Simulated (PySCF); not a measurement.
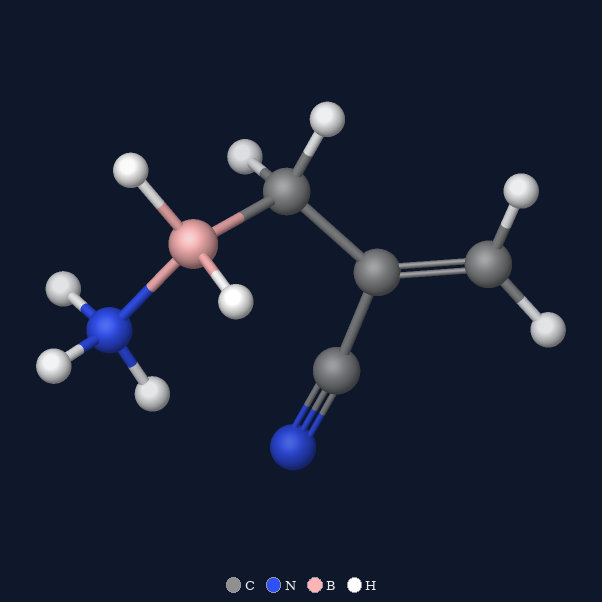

A ball-and-stick model of a molecule.

The geometry was computed by an optimisation with PBE0-D3(BJ)/def2-SVP. No frequency run is at hand to confirm it as a minimum.

Describe the molecule.

It has 16 atoms: 4 carbon, 9 hydrogen, 1 boron and 2 nitrogen (C4H9BN2). Its SMILES string is `C=C(C#N)C[BH2-][NH3+]`. It has no ring. Among its groups: nitrile, alkene, B–H bond. This geometry has C1 symmetry. Coordination: 2 C trigonal planar; 1 C linear; 1 C tetrahedral; 1 B tetrahedral; 1 N tetrahedral.

More results for the same structure follow; atom numbers are the same in all pictures, views and colours differ.

## Shape

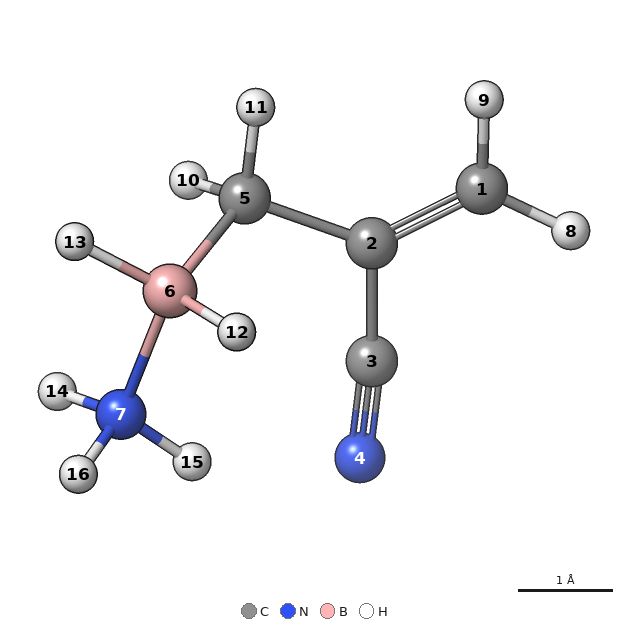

The atoms are numbered. No frequency run is at hand to confirm it as a minimum.

Give these bond angles: C1–C2–C3, C1–C2–C5, C2–C1–H9, C2–C3–N4, C2–C5–B6, C2–C5–H10, C2–C5–H11, B6–C5–H10, B6–N7–H14, B6–N7–H15, B6–N7–H16, N7–B6–H13.

| angle | degrees |
| --- | --- |
| C1–C2–C3 | 118.7 |
| C1–C2–C5 | 126.8 |
| C2–C1–H9 | 120.0 |
| C2–C3–N4 | 173.3 |
| C2–C5–B6 | 114.9 |
| C2–C5–H10 | 108.9 |
| C2–C5–H11 | 108.1 |
| B6–C5–H10 | 110.7 |
| B6–N7–H14 | 111.7 |
| B6–N7–H15 | 112.7 |
| B6–N7–H16 | 109.6 |
| N7–B6–H13 | 104.8 |

## Levels of theory compared

No frequency run is at hand to confirm it as a minimum. Program: PySCF 2.14.0.

At this fixed geometry, give dipole (D), HOMO energy (eV) at these levels: BHandHLYP/aug-pcX-1 (pcseg-1 on H); PBE0/pcSseg-1 in acetone (IEF-PCM); PBE0/pcSseg-1 in chloroform (IEF-PCM); ωB97X-D/def2-SVPD; ωB97X-D/def2-SVPD in acetone (IEF-PCM); ωB97X-D/def2-SVPD in chloroform (IEF-PCM).

```
                                    level  dipole (D)  HOMO energy (eV)
       BHandHLYP/aug-pcX-1 (pcseg-1 on H)        1.87             −8.34
       PBE0/pcSseg-1 in acetone (IEF-PCM)        2.47             −7.33
    PBE0/pcSseg-1 in chloroform (IEF-PCM)        2.36             −7.32
                        ωB97X-D/def2-SVPD        1.94             −9.16
   ωB97X-D/def2-SVPD in acetone (IEF-PCM)        2.38             −9.15
ωB97X-D/def2-SVPD in chloroform (IEF-PCM)        2.24             −9.14
```

## NMR shielding

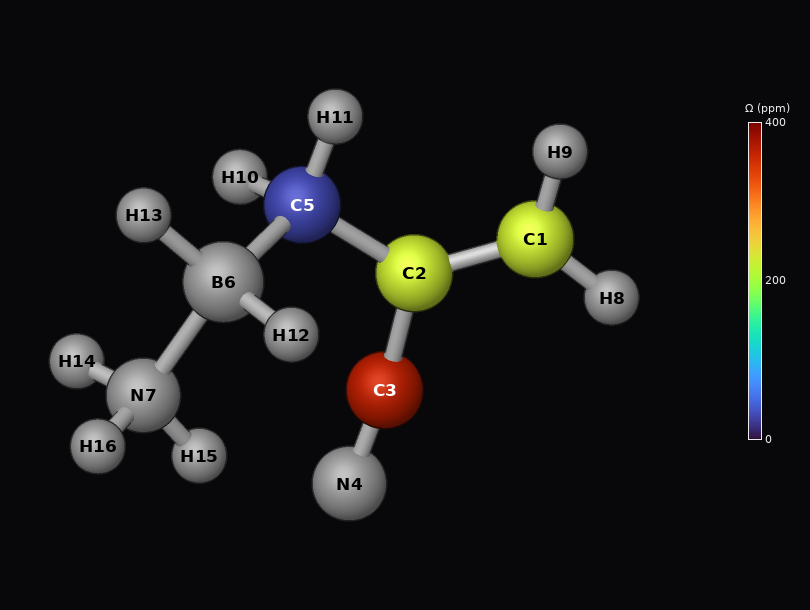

The C atoms are coloured by the span of their shielding tensor. No frequency run is at hand to confirm it as a minimum. Properties computed with GIAO PBE0/pcSseg-1 NMR shielding, non-relativistic, IEF-PCM acetone (PySCF 2.14.0). Principal shieldings σ11 ≤ σ22 ≤ σ33, span Ω = σ33 − σ11, skew κ = 3(σiso − σ22)/Ω.

> Which C atom has the most anisotropic shielding?

C3, with a span of 364 ppm.

Give the shielding tensors of the C atoms.

```tsv
atom	σ11	σ22	σ33	σiso	Ω	κ
C1	−72.5	62.3	153.7	47.8	226.1	−0.19
C2	−76.1	72.6	149.2	48.6	225.3	−0.32
C3	−78.0	−57.5	286.4	50.3	364.4	0.89
C5	141.9	147.4	171.9	153.7	30.0	0.64
```

Shieldings and span in ppm.

## Polarisability

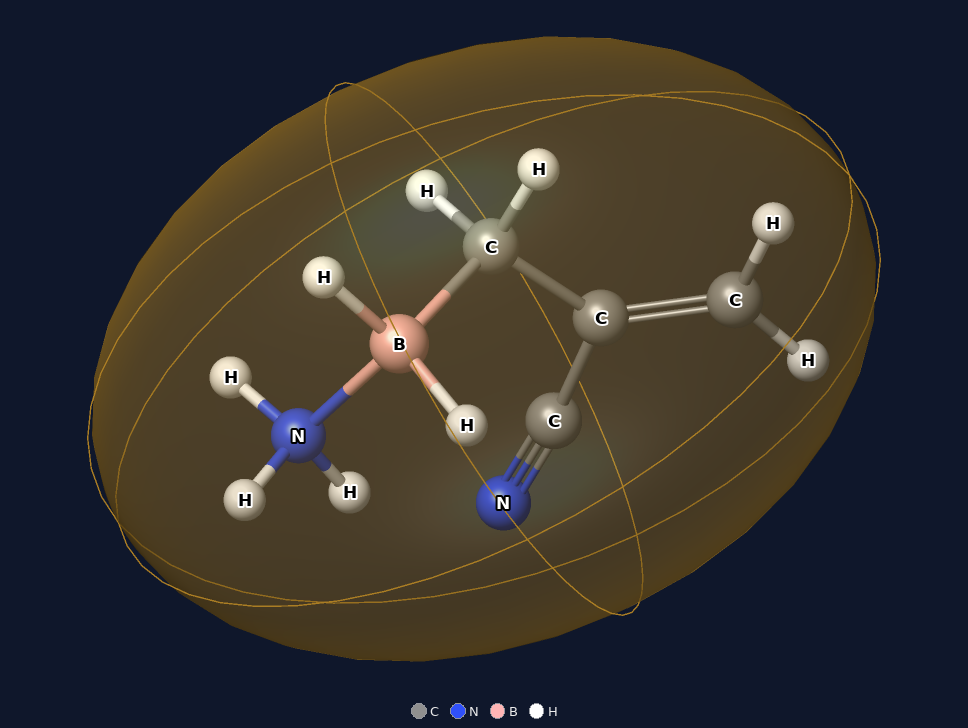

The ellipsoid shows the static dipole polarisability: its half-axes are proportional to the principal values. No frequency run is at hand to confirm it as a minimum. Level of theory: ωB97X-D/def2-SVPD in chloroform (IEF-PCM) (PySCF 2.14.0).

> Give the principal values, the mean and the anisotropy.

Principal values 77.9, 101.1, 123.8 bohr³; mean 100.9 bohr³ (14.96 Å³); anisotropy 39.7 bohr³, so the longest axis is 1.59 times the shortest.

Run times: 7 timed runs behind this (inputs of 16 atoms) needed 55 s to 2.3 min of wall time each (median 96 s), on one thread (processor not recorded). For example: PBE0/pcSseg-1 NMR shielding (2 runs), 55 to 62 s each; TDDFT wB97X-D/def2-SVPD (3 runs), 94 s to 2.2 min each; PBE0-D3(BJ)/def2-SVP geometry optimisation, 2.3 min. The times give a sense of scale, and aren't a controlled comparison.
